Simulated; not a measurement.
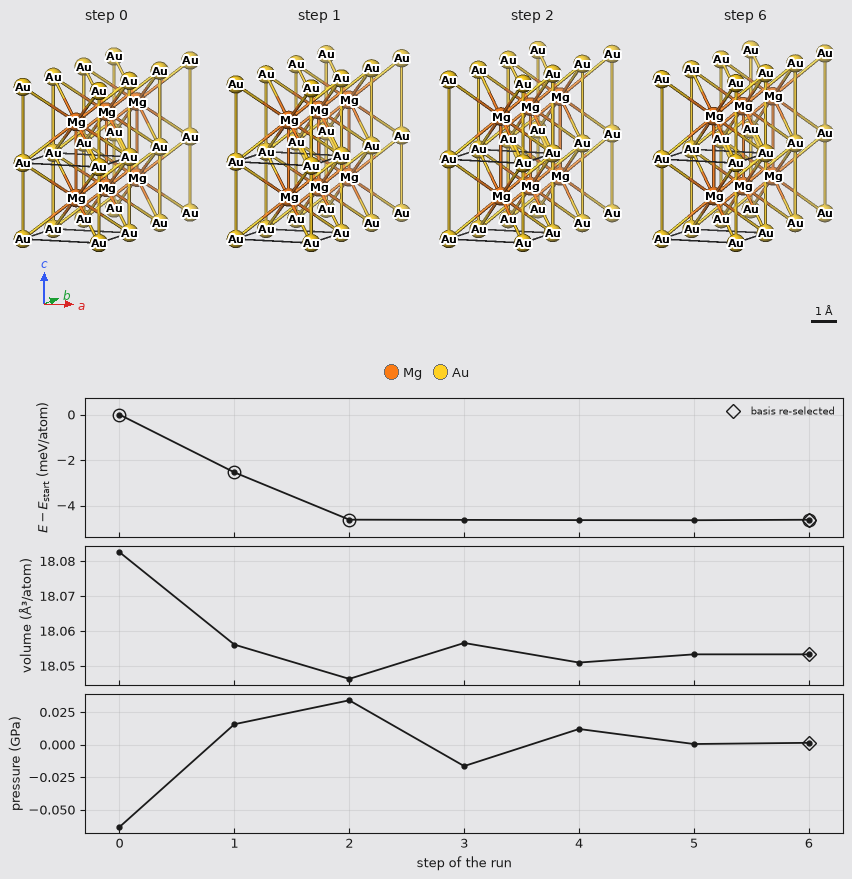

Frames of a relaxation of a crystal of MgAu (a generated structure, set up in P4/mmm), marked on the history of the run. Style: ball-and-stick. Shown: the cell of the calculation, repeated 1 × 3 × 2 with one cell outlined, slightly off an axis.

All numbers below come from DFT PBE, scalar-relativistic, plane waves, PAW. Settings: plane-wave cutoff 420 eV; k-point mesh 16 × 16 × 18; occupations gaussian; smearing width 0.1 eV; no spin polarisation; cell and atoms relaxed; force threshold 0.01 eV/Å; at most 80 steps.

Describe the path.

Answer. No atom moves by more than 0.005 Å relative to the cell. The drawn cell changes as follows: a = b 3.380 → 3.295 Å (−2.5 %), c 3.166 → 3.327 Å (+5.1 %); the volume changes by −0.2 %. Among the contacts that change: Mg–Mg 3.166 → 3.327 Å, Au–Au 3.166 → 3.327 Å, Au–Mg 2.867 → 2.862 Å. The space group stays P4/mmm (No. 123). The energy falls by 4.6 meV per atom in 5 accepted moves (6 points after the start). All forces vanish by symmetry, so only the cell relaxes. The pressure goes from −0.06 to 0.00 GPa. At 1 point the geometry stayed and the basis and grid were re-selected for the new cell (energy shift of less than 0.05 meV per atom at most each time). From step 0 to 1: volume −0.1 %, energy −2.5 meV per atom. From step 1 to 2: energy −2.1 meV per atom. From step 2 to 6: energy 0.0 meV per atom.

```
step  E − E(0), meV/atom  pressure, GPa  volume, Å³/atom                      note
   0                0.00          -0.06           18.083                          
   1               -2.54           0.02           18.056                          
   2               -4.62           0.03           18.046                          
   3               -4.63          -0.02           18.057                          
   4               -4.64           0.01           18.051                          
   5               -4.65           0.00           18.053                          
   6               -4.63           0.00           18.053  same geometry, new basis
```

The PBE cell relaxation behind this (2 atoms in its input) needed 3.3 min on one thread of Intel Xeon at 2.5 GHz (Skylake/Cascade Lake), with a peak memory of 0.55 GiB. Launch command: `dft run input.yaml --threads 1 --pin off --max-ram 2560MiB --backend cpu --events-out ev --progress --plain --runs-dir out`. The host was shared, and the program was a development build.
